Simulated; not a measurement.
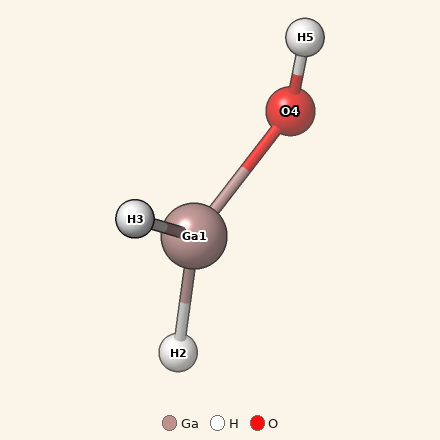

The system is GaH₃O with the probe H2; the picture shows it without the atoms that are moved over the map. The probe is moved over a plane parallel to the molecule's main plane, 2.10 Å above it. First axis: x of the probe's H atom. Second axis: y of the probe's H atom. Nothing is relaxed (molecule and probe rigid, the probe upright with H nearest the plane). The grid has 19 × 19 points. Points are written as (first, second). All energies are given in cm⁻¹ relative to molecule and probe far apart, each relaxed in its own basis (no counterpoise correction). Theory: RHF/def2-SVPD.

Range: x of the probe's H atom from −3.15 to 3.15 Å; y of the probe's H atom from −3.15 to 3.15 Å.

Predict the map.

Answer. The lowest grid point is at (1.75 Å, −2.45 Å), −86 cm⁻¹ from molecule and probe far apart, each relaxed in its own basis (no counterpoise correction). The energy also falls towards the edge at (−3.15 Å, 3.15 Å) (70 cm⁻¹ above the lowest) and (−3.15 Å, −3.15 Å) (75 cm⁻¹ above the lowest), where a further well may lie outside the range. The highest grid point, (−0.35 Å, 0.00 Å), lies 2204 cm⁻¹ above the lowest. Fitted over the points near the minimum, the curvatures are about 0.0057 and 0.026 eV/Å² along the soft and the stiff direction.

| y of the probe's H atom ↓, x of the probe's H atom → | −3.15 | −2.45 | −1.75 | −1.05 | −0.35 | 0.35 | 1.05 | 1.75 | 2.45 | 3.15 |
| --- | --- | --- | --- | --- | --- | --- | --- | --- | --- | --- |
| 3.15 | −16 | −4 | 33 | 74 | 71 | 29 | −1 | −8 | −6 | −5 |
| 2.45 | −12 | 41 | 185 | 343 | 332 | 177 | 54 | 12 | 6 | 2 |
| 1.75 | 0 | 125 | 446 | 805 | 820 | 505 | 222 | 100 | 55 | 27 |
| 1.05 | 23 | 225 | 720 | 1313 | 1438 | 1019 | 583 | 342 | 187 | 80 |
| 0.35 | 62 | 350 | 987 | 1773 | 2022 | 1571 | 1067 | 689 | 353 | 132 |
| −0.35 | 111 | 476 | 1128 | 1802 | 1990 | 1635 | 1204 | 770 | 350 | 112 |
| −1.05 | 119 | 464 | 958 | 1286 | 1262 | 1029 | 741 | 406 | 142 | 26 |
| −1.75 | 67 | 270 | 527 | 617 | 502 | 332 | 170 | 27 | −35 | −39 |
| −2.45 | 11 | 77 | 155 | 163 | 92 | 7 | −58 | −86 | −77 | −51 |
| −3.15 | −11 | −1 | 10 | 4 | −22 | −50 | −66 | −66 | −55 | −37 |

The table holds every second grid line.

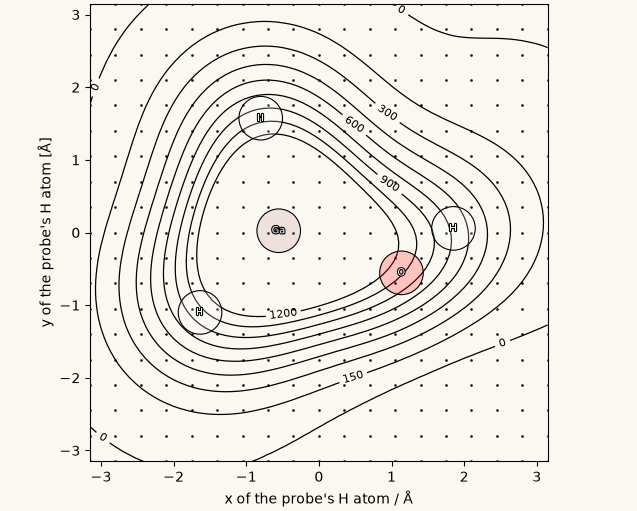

Drawn: contour lines labelled in cm⁻¹ (none above 1200), dots at the grid points, labelled circles for the molecule's atoms, projected on the plane. Between grid points the surface is interpolated.

Each point was launched as `dft run input.yaml --threads 1 --pin off --max-ram 2560MiB --backend cpu --events-out ev --progress --plain --runs-dir out`. Time for the 361 points that were run: 13 min on 1 thread of Arm Neoverse V2, with other jobs on the host.
